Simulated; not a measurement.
## SnH5CN2Cl3 and SnH5CBr3N2: gaps of hybrid perovskites

Wanted: a short ladder of methods on each member of a series (SnH5CN2Cl3 and SnH5CBr3N2; hybrid perovskites).

Calculated with an electronic-structure code; PBE, HSE06 and G0W0, plane waves, PAW.

The structure was built from a prototype and need not be the compound's stable phase.

## 1. Set-up

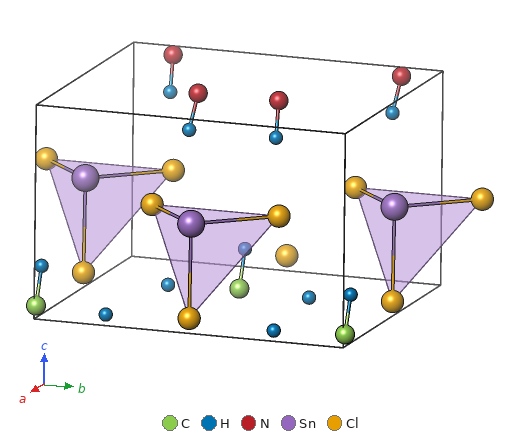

Start, viewed slightly off an axis; carbon green, hydrogen blue, nitrogen red, tin purple, chlorine orange. This picture shows the conventional cell, with its axes. Bonds to atoms that aren't drawn are left out. Some periodic images of atoms are drawn too.

The structure was relaxed with PBE-D3(BJ). The runs that relaxed it are not among those shown. The default PAW set here is soft_2. Its files were made with PBE.

## 2. SnH5CN2Cl3, CH(NH2)2SnCl3: PBE

The cheap functional maps the bands first; the places of the edges decide which points the dearer methods must see.

This step: DFT, PBE, plane waves, PAW.

Input file input.yaml:

```yaml
crystal:
  lattice:
    - [5.7534106094, 0.0565224382, 0.5406424778]
    - [0.0565224382, 5.90242698, -0.0568665485]
    - [0.5406424778, -0.0568665485, 5.7531585966]
  atoms:
    - { symbol: C, position: [-0.0191334501, 0.9431655685, 0.0184933553] }
    - { symbol: H, position: [-0.0739214706, 0.7735878585, 0.0726635793] }
    - { symbol: "N", position: [0.8811961059, 0.0386980002, 0.8576262367] }
    - { symbol: "N", position: [0.1416099037, 0.0379622342, 0.1189826655] }
    - { symbol: H, position: [0.7609904345, 0.9535642949, -0.2176228289] }
    - { symbol: H, position: [0.2163219181, 0.9521680437, 0.2390893465] }
    - { symbol: H, position: [0.9293553354, 0.1943144251, 0.7901437977] }
    - { symbol: H, position: [0.2096843313, 0.1934640174, 1.071221361] }
    - { symbol: Sn, position: [0.4858416495, 0.492158811, 0.5139655596] }
    - { symbol: Cl, position: [0.4401893673, 0.5023865847, -0.0302046197] }
    - { symbol: Cl, position: [0.4967408958, -0.068976636, 0.5034459874] }
    - { symbol: Cl, position: [0.0299730751, 0.5030263699, 0.5592068357] }
kpoints:
  mp_grid: { grid: [4, 4, 4] }
  band_path:
    path:
      - [[0.0, 0.0, 0.0], [0.5, 0.0, 0.0], [0.5, 0.5, 0.0], [0.0, 0.0, 0.0], [0.5, 0.5, 0.5], [0.5, 0.0, 0.0]]
      - [[0.5, 0.5, 0.0], [0.5, 0.5, 0.5]]
    npoints: 10
hamiltonian:
  xc: pbe
scf:
  occupations: { method: fermi_dirac, width: 0.02 }
  n_extra_bands: 8
output:
  eigenvalues: true
  write_density: true
  write_potential: true
  elf: true
  volumetric_format: npy
```

Command:

```console
> dft run input.yaml --threads 3 --pin off --max-ram 92160MiB --backend cuda --events-out ev --progress --plain --runs-dir out --devices 1 --max-vram 13GiB  # rebuilt from the run's record
```

Numbers of over 12 decimals in the logs are rounded to 6 here.

Log:

```text
scf.n_extra_bands = 8 over 27 filled bands (N_el = 54.0): the run solves 35 bands
GPUs: using 1 of 1 available (devices: 1).
Engine: dft, x86_64-unknown-linux-gnu
Pseudopotentials: kind: paw
Pseudopotential: C, paw, valence charge 4, recommended cutoff 420 eV (normal), C.paw
Pseudopotential: H, paw, valence charge 1, recommended cutoff 420 eV (normal), H.paw
Pseudopotential: N, paw, valence charge 5, recommended cutoff 420 eV (normal), N.paw
Pseudopotential: Sn, paw, valence charge 14, recommended cutoff 420 eV (normal), Sn.paw
Pseudopotential: Cl, paw, valence charge 7, recommended cutoff 420 eV (normal), Cl.paw
Functional definition: PBE
  parameter kappa = 0.804
  parameter beta = 0.066725
  exchange = pbe_x(kappa = kappa, mu = beta*pi^2/3)
  correlation = pbe_c(beta = beta)
device memory: the entry about to start is reckoned to put 3.4 GiB on a device that reports 59.5 GiB free (of which the cap on the GPU budget leaves the run 13.0 GiB)
GPU FFT provider: cuFFT
GPU libraries: cuBLAS 13.8.2, cuFFT 12.4.0, cuSOLVER 12.3.4
Crystal: 12 atoms, lattice volume = 193.606 Å³
Basis set: ecut = 420 eV, 3787 PW (Γ)
Bands: 35, of which v1, the nominal top of the filled ones, is band 27 counted from 1 (26 counted from 0)
Symmetry: 1 space group operations
Space group: P1 (ITA 1), of the structure as read, at distance tolerance 5.8e-5 Å
k-points: 36 of 64 (time reversal used)
Non-local potential: C, projectors of the file, l = 0: 2, l = 1: 2, l = 2: 1
Non-local potential: H, projectors of the file, l = 0: 2, l = 1: 1
Non-local potential: N, projectors of the file, l = 0: 2, l = 1: 2, l = 2: 1
Non-local potential: Sn, projectors of the file, l = 0: 2, l = 1: 2, l = 2: 2, l = 3: 2
Non-local potential: Cl, projectors of the file, l = 0: 2, l = 1: 2, l = 2: 2
PAW form: soft (Blöchl's): semilocal exchange-correlation on the pseudo side does not see the compensation charge
PAW one-centre angular grid: C, 110 points (default); XC on 64 Gauss nodes
PAW one-centre angular grid: H, 110 points (default); XC on 64 Gauss nodes
PAW one-centre angular grid: N, 110 points (default); XC on 64 Gauss nodes
PAW one-centre angular grid: Sn, 590 points (default); XC on 64 Gauss nodes
PAW one-centre angular grid: Cl, 110 points (default); XC on 64 Gauss nodes
Initial density: superposition of atomic densities (neutral atoms: chi_scale 0, normalization atom), corrected by the library's trained network
Initial wavefunctions: pseudopotential atomic-orbital guess
GPU buffer pool allocated for 64000 grid points (all kernels)
GPU transforms: local potential and band sums: pruned to the plane-wave sphere, on 40×40×40
Functional: x = pbe(κ = 0.804, μ = 0.219515), c = pbe(β = 0.066725)
SCF iter   1: F=—  HF=-10367.778388 eV  |F-HF|=—  |Δ(HF+E_count)|=         —  Δρ=3.29e-3  dr2=3.51e-2  ethr=1.77e-3  ⟨swp⟩=8.3  Hψ=6546  notcnv=0  defer=2
preconditioner: auto → Resta (q_TF=auto, 2.205 Å⁻¹)  ε∞=3.1  [insulator: Δε(μ)=2.381 eV  Ē_g=11.868 eV  σ=0.020 eV  W_gap=1.00  n_scr=28 (ndim 8)  ℏωp=17.3 eV  f_vac=0.098  D(μ)=0.00/eV (n_scr^D=0)  ε∞_Penn≈3.1]
SCF iter   2: F=—  HF=-10367.768584 eV  |F-HF|=—  |Δ(HF+E_count)|=   9.80e-3  Δρ=1.52e-3  dr2=8.98e-3  ethr=6.49e-5  ⟨swp⟩=2.5  Hψ=2246  notcnv=0  defer=120
SCF iter   3: F=—  HF=-10367.765638 eV  |F-HF|=—  |Δ(HF+E_count)|=   2.95e-3  Δρ=6.12e-4  dr2=1.36e-3  ethr=1.66e-5  ⟨swp⟩=2.1  Hψ=1926  notcnv=0  defer=120
SCF iter   4: F=—  HF=-10367.765361 eV  |F-HF|=—  |Δ(HF+E_count)|=   2.78e-4  Δρ=3.18e-4  dr2=2.13e-4  ethr=2.51e-6  ⟨swp⟩=2.0  Hψ=2046  notcnv=0  defer=120
SCF iter   5: F=—  HF=-10367.765356 eV  |F-HF|=—  |Δ(HF+E_count)|=   4.97e-6  Δρ=9.11e-5  dr2=1.65e-5  ethr=3.95e-7  ⟨swp⟩=2.1  Hψ=1833  notcnv=0  defer=120
SCF iter   6: F=—  HF=-10367.765363 eV  |F-HF|=—  |Δ(HF+E_count)|=   7.56e-6  Δρ=1.88e-5  dr2=8.13e-7  ethr=3.06e-8  ⟨swp⟩=2.0  Hψ=1722  notcnv=0  defer=120
SCF iter   7: F=—  HF=-10367.765364 eV  |F-HF|=—  |Δ(HF+E_count)|=   1.08e-6  Δρ=9.05e-6  dr2=1.70e-7  ethr=1.85e-10  ⟨swp⟩=10.6  Hψ=5267  notcnv=0
SCF iter   8: F=-10367.765364 eV  HF=-10367.765364 eV  |F-HF|=3.00e-8  |Δ(HF+E_count)|=   5.18e-8  Δρ=5.22e-6  dr2=5.28e-8  ethr=1.85e-10  ⟨swp⟩=4.0  Hψ=3230  notcnv=0
SCF 1 converged in 8 iterations: F = -10367.765364 eV  dr2 = 5.28e-8
[...]
device memory: the entry about to start is reckoned to put 2.3 GiB on a device that reports 62.4 GiB free (of which the cap on the GPU budget leaves the run 13.0 GiB)
NSCF: frozen V_eff on 62 k-points
SCF converged after 8 iterations
Free energy (F): -10367.765364 eV
Harris-Foulkes:  -10367.765364 eV  (|F-HF|=3.00e-8)
Internal energy: -10367.765364 eV  (E = F + TS)
E sigma→0 (E₀):  -10367.765364 eV
Fermi energy:    3.415329 eV
--- Per-component energies (eV) ---
  E_band       = -410.342358
  E_kinetic    = 1090.006042
  E_local      = -3277.515486  (includes V_loc(G=0)·N_el)
  E_nonlocal   = 180.481506
  E_hartree    = 1357.061073
  E_xc         = -914.340340
  E_vxc        = -727.795433  (∫ρ·V_xc dr)
  E_paw        = -6468.562501  (= ΣΔE_a)
  E_vpaw       = -389.635543  (= ΣTr[D̂ρ^β])
  E_aug_tail   = -0.005901  (compensation charges beyond the density's cutoff)
  E_ewald      = -2334.889756
  E_smearing   = -0.000000  (= −TS)
  E_closure    = -0.000000  (closes the sum)
  Σ components = -10367.765364   (vs F -10367.765364, Δ=0.00e0)
--- Band table (eV; the first three rows and the last of 36) ---
  k-point 0: bands = [... 23 lower, 0.0886, 0.1676, 0.2011, 0.6091, 5.6107, 6.7033, 7.3982, 7.7759, ... 4 higher]
  k-point 1: bands = [... 23 lower, 0.0609, 0.1774, 0.2858, 0.7394, 5.6037, 6.3228, 7.1573, 7.4650, ... 4 higher]
  k-point 2: bands = [... 23 lower, 0.0861, 0.2000, 0.3697, 1.0746, 5.3397, 5.5913, 7.1360, 7.5074, ... 4 higher]
  k-point 35: bands = [... 23 lower, 0.2964, 0.4013, 0.4835, 2.2398, 4.5909, 4.8205, 5.1614, 5.5900, ... 4 higher]
```

Wall time 9.9 s (1 × NVIDIA H100 80GB HBM3 (shared by 6 runs) with 3 threads of AMD EPYC 7R13 (Zen 3), shared host); peak memory 1 GiB.

This step gave:

| Property | Result |
| --- | --- |
| filled bands | 27 |
| gap | 2.351 eV |
| valence top at | R |
| conduction bottom at | R |
| least direct gap | 2.351 eV |

The gap is direct, at (0.500, 0.500, 0.500).

Electronic bands along the path, in eV, zero at the top of the highest nominally filled band:

```tsv
point	band 24	band 25	band 26	band 27	band 28	band 29	band 30	band 31
Γ	-2.15	-2.07	-2.04	-1.63	3.37	4.46	5.16	5.54
X	-2.15	-2.04	-1.87	-1.16	3.10	3.35	4.90	5.27
M	-2.18	-1.94	-1.78	-0.44	2.73	2.85	3.39	4.79
Γ	-2.15	-2.07	-2.04	-1.63	3.37	4.46	5.16	5.54
R	-1.94	-1.84	-1.76	0.00	2.35	2.58	2.92	3.35
X	-2.15	-2.04	-1.87	-1.16	3.10	3.35	4.90	5.27
jump to M	-2.18	-1.94	-1.78	-0.44	2.73	2.85	3.39	4.79
R	-1.94	-1.84	-1.76	0.00	2.35	2.58	2.92	3.35
```

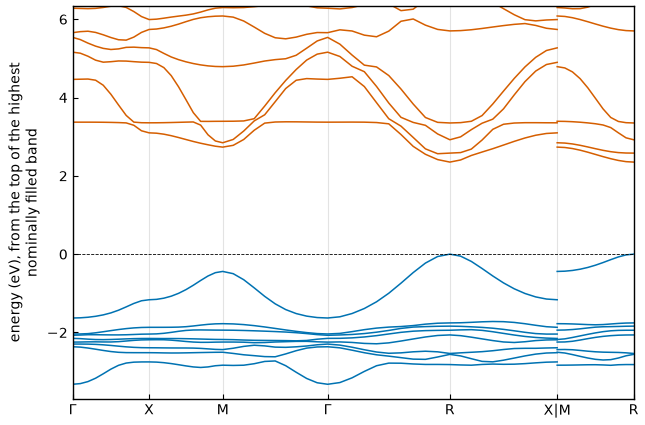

Electronic bands along the path; lines of filled and empty bands in two colours.

## 3. SnH5CN2Cl3, CH(NH2)2SnCl3: G0W0

Now the one-shot GW correction: screening in the RPA, then the self-energy of the levels asked for.

This step: G0W0 on PBE, plane waves, PAW.

input.yaml: that of step 2 with these lines changed.

```diff
@@ -20,7 +20,2 @@
   mp_grid: { grid: [4, 4, 4] }
-  band_path:
-    path:
-      - [[0.0, 0.0, 0.0], [0.5, 0.0, 0.0], [0.5, 0.5, 0.0], [0.0, 0.0, 0.0], [0.5, 0.5, 0.5], [0.5, 0.0, 0.0]]
-      - [[0.5, 0.5, 0.0], [0.5, 0.5, 0.5]]
-    npoints: 10
 hamiltonian:
@@ -28,9 +23,8 @@
 scf:
-  occupations: { method: fermi_dirac, width: 0.02 }
-  n_extra_bands: 8
-output:
-  eigenvalues: true
-  write_density: true
-  write_potential: true
-  elf: true
-  volumetric_format: npy
+  occupations: { method: fixed }
+gw:
+  n_empty_bands: 807
+  ecut_chi: 150.0
+  qp_bands: [v4, c4]
+  qp_kpoints: band_edges
+  screening: { model: contour_deformation }
```

Log:

```text
GPUs: using 1 of 1 available (devices: 1).
[...]
GPU FFT provider: cuFFT
GPU libraries: cuBLAS 13.8.2, cuFFT 12.4.0, cuSOLVER 12.3.4
Crystal: 12 atoms, lattice volume = 193.606 Å³
Basis set: ecut = 420 eV, 3787 PW (Γ)
Bands: 39, of which v1, the nominal top of the filled ones, is band 27 counted from 1 (26 counted from 0)
Symmetry: 1 space group operations
[...]
k-points: 36 of 64 (time reversal used)
[...]
GPU buffer pool allocated for 64000 grid points (all kernels)
[...]
SCF iter   1: F=—  HF=-10367.778668 eV  |F-HF|=—  |Δ(HF+E_count)|=         —  Δρ=3.29e-3  dr2=3.51e-2  ethr=1.77e-3  ⟨swp⟩=4.9  Hψ=5321  notcnv=0  defer=357
[...]
SCF iter   8: F=-10367.765364 eV  HF=-10367.765364 eV  |F-HF|=2.24e-8  |Δ(HF+E_count)|=   2.71e-8  Δρ=4.82e-6  dr2=4.59e-8  ethr=1.85e-10  ⟨swp⟩=4.0  Hψ=3615  notcnv=0
SCF 1 converged in 8 iterations: F = -10367.765364 eV  dr2 = 4.59e-8
[...]
NSCF: frozen V_eff on 36 k-points
[...]
G₀W₀ screening: q 1/36
[... further progress lines ...]
SCF converged after 8 iterations
Free energy (F): -10367.765364 eV
[...]
Internal energy: -10367.765364 eV  (E = F + TS)
E sigma→0 (E₀):  -10367.765364 eV
Fermi energy:    2.239796 eV
[...]
--- Band table (eV; the first three rows and the last of 36) ---
  k-point 0: bands = [... 23 lower, 0.0886, 0.1676, 0.2011, 0.6091, 5.6107, 6.7033, 7.3982, 7.7759, ... 8 higher]
  k-point 1: bands = [... 23 lower, 0.0609, 0.1774, 0.2858, 0.7394, 5.6037, 6.3228, 7.1573, 7.4650, ... 8 higher]
  k-point 2: bands = [... 23 lower, 0.0861, 0.2000, 0.3697, 1.0746, 5.3397, 5.5913, 7.1360, 7.5074, ... 8 higher]
  k-point 35: bands = [... 23 lower, 0.2964, 0.4013, 0.4835, 2.2398, 4.5909, 4.8205, 5.1614, 5.5900, ... 8 higher]
--- G₀W₀: contour deformation, 6 samples at zero and on the imaginary axis and 2 off it, 64 q-points, 807 empty bands' worth ---
  eigenvalues of the whole cell's RPA ε∞ on this k-mesh (on a slab, of 1 + 4πα/V) = 3.0617, 3.5503, 3.8200; static W/v taken at q = 0 is 0.288370
  gw.qp_kpoints: band_edges: 33 of 36 stored k-points solved, in 2 passes; an edge of the gap read off the rows below is read off those points alone
    valence top: of the k-points left out ik 22 came nearest to being solved in a further pass, in band 27 (counted from 1, as in the quasiparticle table): it holds the edge there only if its correction is more favourable than any solved in that band by at least 1.299 eV; those differ by 0.279 eV
    conduction bottom: of the k-points left out ik 4 came nearest to being solved in a further pass, in band 28 (counted from 1, as in the quasiparticle table): it holds the edge there only if its correction is more favourable than any solved in that band by at least 1.070 eV; those differ by 1.060 eV
    ik  band        ε_KS         Σx   Σc(E_QP)       V_xc       Z   E_QP_lin       E_QP  E_QP is
     0    24      0.0886   -20.5808     3.0116   -16.1882  0.7407    -1.3473    -1.2924  root
     0    25      0.1676   -20.5706     3.0669   -16.0894  0.7408    -1.3040    -1.2467  root
     0    26      0.2011   -20.5897     3.0549   -16.1269  0.7416    -1.2635    -1.2068  root
     0    27      0.6091   -20.1605     2.6189   -16.2355  0.7447    -0.7446    -0.6970  root
     0    28      5.6107    -8.8618    -4.0990   -14.4918  0.7863     7.1866     7.1417  root
     0    29      6.7033    -5.0618    -3.5958    -9.2372  0.8180     7.2884     7.2829  root
     0    30      7.3982    -7.8052    -4.1071   -12.5216  0.7625     8.0189     8.0074  root
     0    31      7.7759    -9.1217    -4.4103   -14.2093  0.7440     8.4720     8.4532  root
[...]
35    28      4.5909    -7.3228    -3.3987   -11.2043  0.8009     5.0771     5.0736  root
    35    29      4.8205    -7.9800    -3.4454   -11.9074  0.7977     5.3060     5.3025  root
    35    30      5.1614    -8.6314    -3.5768   -12.7963  0.7981     5.7549     5.7495  root
    35    31      5.5900    -8.9196    -4.0872   -14.4871  0.7860     7.1121     7.0702  root
```

Elapsed: 5.7 min, on 1 × NVIDIA H100 80GB HBM3 (shared by 6 runs) with 3 threads; peak memory 6.8 GiB.

This step gave:

```yaml
bands_summed: 834
rpa_eps_infinity_on_this_mesh_eigenvalues: 3.062, 3.550, 3.820
plane_waves_in_the_screening_matrix: 803
q_points_in_the_mesh: 64
g0w0_gap_on_the_mesh: 3.861 eV
k_of_the_valence_top: -0.5, -0.5, -0.5
k_of_the_conduction_bottom: -0.5, -0.5, -0.5
starting_gap_on_the_mesh: 2.351 eV
z_at_the_valence_top: 0.7777
z_at_the_conduction_bottom: 0.8009
least_direct_g0w0_gap_on_the_computed_points: 3.861 eV
```

The gap on the mesh goes from 2.35 eV to 3.86 eV, a correction of +1.51 eV. Between the two edge states, bare exchange in place of the xc potential would open the gap by 5.63 eV, and correlation takes back 4.12 eV.

## 4. SnH5CN2Cl3, CH(NH2)2SnCl3: HSE06

HSE06 mixes in a quarter of exact exchange at short range. Exchange couples all pairs of k points, which makes a full band path dear, so levels are read on the mesh and at chosen points.

This step: DFT, HSE06, plane waves, PAW.

input.yaml: that of step 3 with these lines changed.

```diff
@@ -20,11 +20,11 @@
   mp_grid: { grid: [4, 4, 4] }
+  band_path:
+    path: [[0.0, 0.0, 0.0], [0.5, 0.0, 0.0], [0.5, 0.5, 0.0], [0.5, 0.5, 0.5]]
+    npoints: 1
 hamiltonian:
-  xc: pbe
+  xc: hse06
 scf:
   occupations: { method: fixed }
-gw:
-  n_empty_bands: 807
-  ecut_chi: 150.0
-  qp_bands: [v4, c4]
-  qp_kpoints: band_edges
-  screening: { model: contour_deformation }
+  n_extra_bands: 8
+output:
+  eigenvalues: true
```

Log:

```text
[...]
GPUs: using 1 of 1 available (devices: 1).
[...]
davidson cushion auto → on  (no smearing: the cushion is to keep the highest requested band from converging to the state above it; pin scf.eigensolver.cushion to override)
[...]
GPU FFT provider: cuFFT
GPU libraries: cuBLAS 13.8.2, cuFFT 12.4.0, cuSOLVER 12.3.4
Crystal: 12 atoms, lattice volume = 193.606 Å³
Basis set: ecut = 420 eV, 3787 PW (Γ)
Bands: 35, of which v1, the nominal top of the filled ones, is band 27 counted from 1 (26 counted from 0)
Symmetry: 1 space group operations
[...]
k-points: 36 of 64 (time reversal used)
[...]
GPU buffer pool allocated for 64000 grid points (all kernels)
[...]
SCF iter   1: F=—  HF=-10367.774474 eV  |F-HF|=—  |Δ(HF+E_count)|=         —  Δρ=3.16e-3  dr2=3.31e-2  ethr=1.77e-3  ⟨swp⟩=11.6  Hψ=6278  notcnv=0
[...]
hybrid SCF converged: 2 outer / 9 inner (+3 warm-up), last move |dexx| = 1.29e-6 eV, tail = 1.19e-7 eV
Stability not checked: this state was not tested for a lower state beside it, because the functional holds exact exchange (a hybrid, or Hartree-Fock), whose exchange loop this test does not read (fock_operator; see scf.lower_state_search)
Free energy (F): -10373.749021 eV
Frozen-core exchange: fock
[...]
Internal energy: -10373.749021 eV  (E = F + TS)
E sigma→0 (E₀):  -10373.749021 eV
Fermi energy:    1.799037 eV
[...]
--- Band table (eV; the first three rows and the last of 36) ---
  k-point 0: bands = [... 23 lower, -0.8986, -0.8161, -0.7875, -0.2505, 6.2352, 7.1032, 7.8664, 8.3090, ... 4 higher]
  k-point 1: bands = [... 23 lower, -0.9223, -0.8036, -0.6893, -0.0295, 6.2282, 6.7020, 7.5916, 7.9529, ... 4 higher]
  k-point 2: bands = [... 23 lower, -0.8952, -0.7820, -0.5948, 0.4414, 5.6611, 6.2146, 7.5724, 8.0047, ... 4 higher]
  k-point 35: bands = [... 23 lower, -0.6757, -0.5795, -0.4796, 1.7990, 4.8700, 5.1061, 5.5095, 6.2088, ... 4 higher]
```

The job ended after 46 s (1 × NVIDIA H100 80GB HBM3 (shared by 6 runs) with 3 threads; peak memory 1.8 GiB; 66 s of CPU time).

Numbers from this step:

| Item | Value |
| --- | --- |
| gap | 3.071 eV |
| valence top at | R |
| conduction bottom at | R |
| least direct gap | 3.071 eV |
| exact-exchange fraction | 0.25 |

The gap stands +0.72 eV against PBE.

## 5. SnH5CN2Cl3, CH(NH2)2SnCl3: PBE+SOC

Spin-orbit coupling can split or shift the edges; a non-collinear run measures by how much.

This step: DFT, PBE with spin-orbit coupling, plane waves, PAW.

input.yaml: that of step 4 with these lines changed.

```diff
@@ -24,6 +24,9 @@
 hamiltonian:
-  xc: hse06
+  xc: pbe
 scf:
   occupations: { method: fixed }
-  n_extra_bands: 8
+  n_extra_bands: 16
+magnetization:
+  noncollinear: true
+  spin_orbit: true
 output:
```

Log:

```text
[...]
GPUs: using 1 of 1 available (devices: 1).
[...]
non-collinear run that drives no moment, with spin-orbit: no starting moment large enough to seed its density (crystal.atoms[].spin), no starting occupations that ask for one, no magnetisation constraint and no magnetic field, so the semilocal B_xc is pinned to zero
[...]
GPU FFT provider: cuFFT
GPU libraries: cuBLAS 13.8.2, cuFFT 12.4.0, cuSOLVER 12.3.4
Crystal: 12 atoms, lattice volume = 193.606 Å³
Basis set: ecut = 420 eV, 3787 PW (Γ)
Bands: 70, of which v1, the nominal top of the filled ones, is band 54 counted from 1 (53 counted from 0)
Symmetry: 1 space group operations + 1 with time reversal
[...]
k-points: 36 of 64 (time reversal used)
Projection manifold: j_resolved (fully-relativistic pseudo-atomic orbitals)
[...]
GPU buffer pool allocated for 64000 grid points (all kernels)
[...]
site 7: m = (+0.0000, +0.0000, +0.0000) μB, |m| = 0.0000 μB  (R = 0.42 Å)
  site 8: m = (+0.0000, +0.0000, +0.0000) μB, |m| = 0.0000 μB  (R = 1.07 Å)
  site 9: m = (+0.0000, +0.0000, +0.0000) μB, |m| = 0.0000 μB  (R = 0.95 Å)
  site 10: m = (+0.0000, +0.0000, +0.0000) μB, |m| = 0.0000 μB  (R = 1.00 Å)
  site 11: m = (+0.0000, +0.0000, +0.0000) μB, |m| = 0.0000 μB  (R = 0.95 Å)
Free energy (F): -10369.921239 eV
[...]
Internal energy: -10369.921239 eV  (E = F + TS)
E sigma→0 (E₀):  -10369.921239 eV
Fermi energy:    2.235389 eV
[...]
--- Band table (eV; the first three rows and the last of 36) ---
  k-point 0: bands = [... 50 lower, 0.2110, 0.2110, 0.6129, 0.6129, 5.6091, 5.6091, 6.6980, 6.6980, ... 12 higher]
  k-point 1: bands = [... 50 lower, 0.2852, 0.2890, 0.7130, 0.7712, 5.6012, 5.6026, 6.2158, 6.3500, ... 12 higher]
  k-point 2: bands = [... 50 lower, 0.3700, 0.3700, 1.0780, 1.0780, 5.3075, 5.3075, 5.5896, 5.5896, ... 12 higher]
  k-point 35: bands = [... 50 lower, 0.4868, 0.4868, 2.2354, 2.2354, 4.4754, 4.4754, 4.8737, 4.8737, ... 12 higher]
[key lines of the parts left out:]
SCF converged after 10 iterations
Magnetization: |M| = 0.0000 μB,  M = (+0.0000, +0.0000, +0.0000) μB
```

Elapsed: 9.4 s, on 1 × NVIDIA H100 80GB HBM3 (shared by 6 runs) with 3 threads; peak memory 1 GiB; 14 s of CPU time.

This step gave:

* gap: 2.240 eV
* valence top at: R
* conduction bottom at: R
* least direct gap: 2.240 eV

The gap stands −0.11 eV against PBE.

(Part 1 of 2 ends here.)

[Paths, hosts, dates, memory and timing lines, banners, echoed tables and standing remarks are left out of the program output.]

[Logs are printed without paths, hosts, clocks, repeated set-up lines and the standing remarks that a program may print on its own settings, such as how far it seeks lower states.]

[Runs of the session that timed out or met a known fault of the program may be left out.]

[Cells called generated may have been cut or substituted from an entry of the Crystallography Open Database or the Materials Project.]

[Hosts, paths, dates, database ids (printed as entryN), source tags and the programs' standing remarks are cut or masked in the printed files.]
